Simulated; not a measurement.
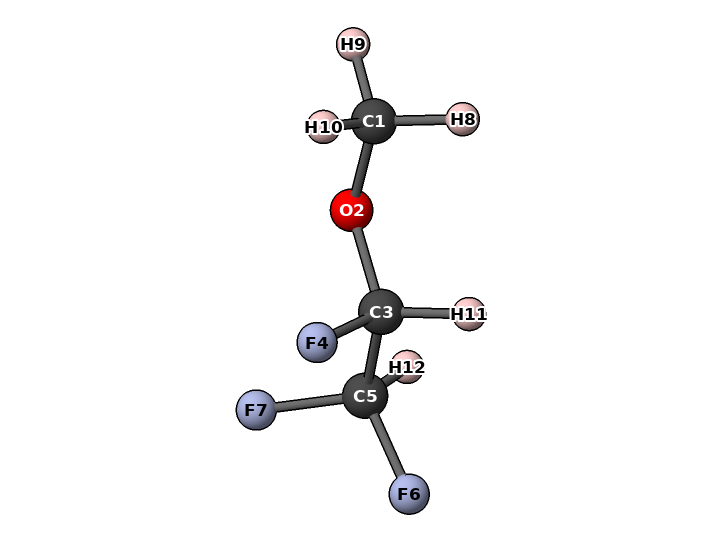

The questions are on Mulliken charges. Computed geometry: PBE-D4/def2-SVP optimisation. No frequency run is at hand to confirm it as a minimum. Properties computed with RKS PBE-D4/def2-SVP.

Question: Which atom carries the highest charge (most positive or least negative)?

Answer: C5 (0.37 e).

Question: And the lowest?

Answer: O2 (−0.32 e).

Give the Mulliken charges atom by atom.

| atom | value (e) |
| --- | --- |
| C1 | 0.12 |
| O2 | −0.32 |
| C3 | 0.26 |
| F4 | −0.21 |
| C5 | 0.37 |
| F6 | −0.19 |
| F7 | −0.18 |
| H8 | 0.02 |
| H9 | 0.05 |
| H10 | 0.04 |
| H11 | 0.01 |
| H12 | 0.02 |

Mulliken values depend strongly on the basis set and can even reverse the polarity of a bond.

Time and hardware: a run of the calculation behind this (12 atoms in its input) took 5.5 s of wall time on 8 threads of Arm Neoverse V2. The host was shared, so the time is rough. The program was a development build.
